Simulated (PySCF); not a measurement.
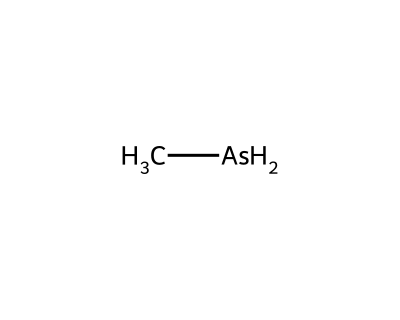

(Drawn from a calculation with PySCF.)

A structural formula.

**Give its SMILES.**

C[AsH2]

**Give the formula, hydrogens included.**

CH5As.

**An optimisation with PBE0-D3(BJ)/def2-SVP gave a structure of which point group?**

Cs.

Timing: the PBE0-D3(BJ)/def2-SVP geometry optimisation behind this (7 atoms in its input) took 6 s (wall time) on one thread (processor not recorded).
